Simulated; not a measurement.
# Band structure of InAs

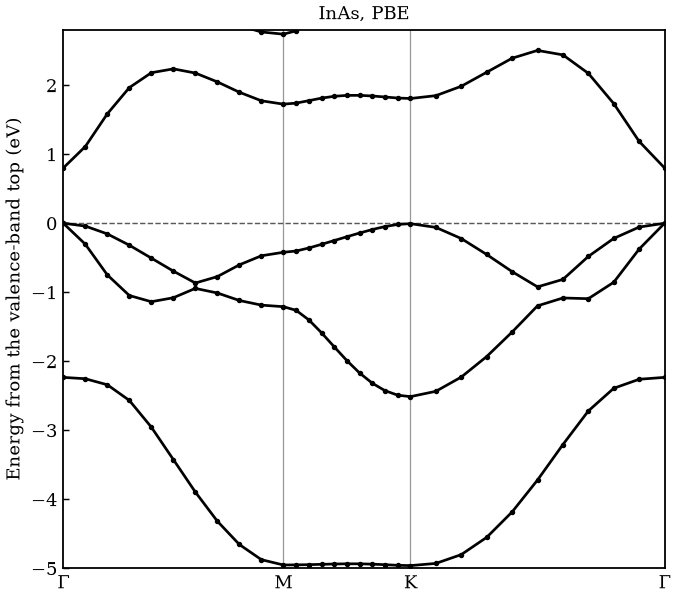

A single layer of InAs with a hexagonal cell, 0.7 Å from its lowest to its highest nuclei, a = 4.359 Å in the plane. These bands were taken from a PBE calculation by the program (a plane-wave cutoff of 420 eV and 6 × 6 × 1 k-points). Dots are the computed points. Zero is the top of the valence band.

Both band edges lie at Γ on this path. The gap is 0.80 eV and direct on this path, to within 0.01 eV. Another maximum, at K, lies only 6 meV lower. The uppermost set of filled bands, three in number, spans 5.0 eV on these lines. Spin–orbit coupling is left out.

```
point  highest filled (eV)  lowest empty (eV)  difference (eV)
    Γ                 0.00               0.80             0.80
    M                −0.42               1.73             2.15
    K                −0.01               1.81             1.81
```

Cost of the run (SCF and bands, PBE, InAs, 2 atoms, k-mesh 6×6×1, cutoff 420 eV): 6.9 s of wall time on 4 threads of Arm Neoverse V1, shared host.
